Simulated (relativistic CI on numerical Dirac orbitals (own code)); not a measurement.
## Run report: Ta⁴⁺, relativistic CI calculation

System: Ta⁴⁺.
Method: Dirac-Coulomb-Breit CI, KLI orbitals optimised for each configuration, model QED (radiative potential, 1s self-energy scaled to tabulated hydrogen-like ionisation energies), valence Slater integrals scaled by 0.85, one configuration in a parametric crystal field (relativistic CI on numerical Dirac orbitals, in-house).

Input:
```
atom Ta  Z=73  charge=4  electrons=69
nucleus A=181  rms_radius_fm=5.3507
hamiltonian dirac-coulomb  breit=on  qed=on  c_scale=1
orbitals kli  potential=per-configuration
slater_scale 0.85
correlation none
mixing on
configurations
  [Xe] 4f14 5d
end
crystal_field D4h 10Dq=32650 Ds=-270 Dt=-350
```

The program writes its results to a structured record and prints no log; tables and figures of this report are taken from that record.

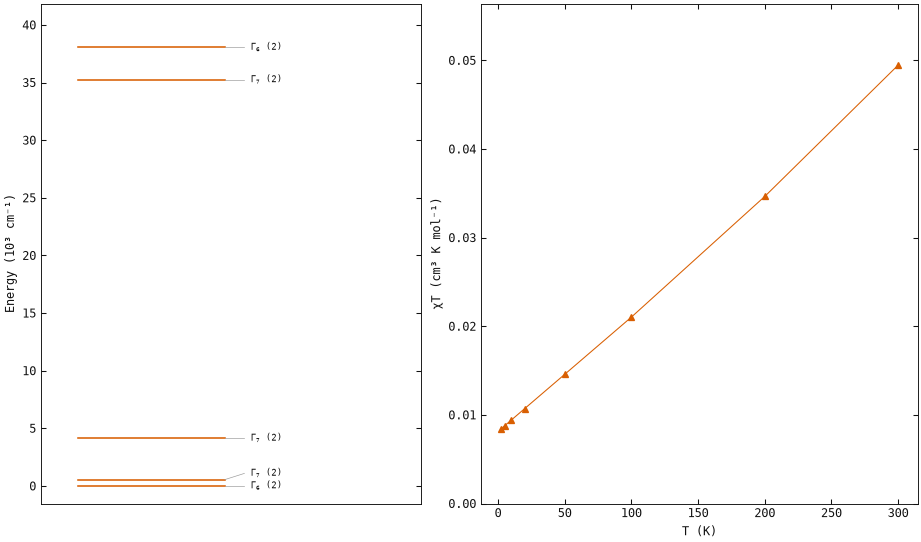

Ta⁴⁺ (5d) in a field of D4h symmetry with 10Dq = 32,650, Ds = −270, Dt = −350 cm⁻¹. Labels give the double-group representation and, in brackets, the degeneracy; the lowest 5 of 5 levels are drawn. One open-shell configuration in a parametric field without covalency; powder susceptibility by Van Vleck's formula. The ground level is Γ₆, a Kramers doublet, with total spin S = 0.50 (from expectation values); its principal g values, for an effective spin of 1/2, are 0.01, 0.36 and 0.36. The next level lies at 549 cm⁻¹ (Γ₇). The field lowers the ground state by 12,100 cm⁻¹ against the free ion. χT is 0.00840 cm³ K mol⁻¹ at 2 K, 0.0146 at 50 K and 0.0495 at 300 K, an effective moment of 0.63 μB at room temperature.

Results in brief:

- outcome: converged
- levels computed: 5
- hardware: 1 CPU thread, shared host
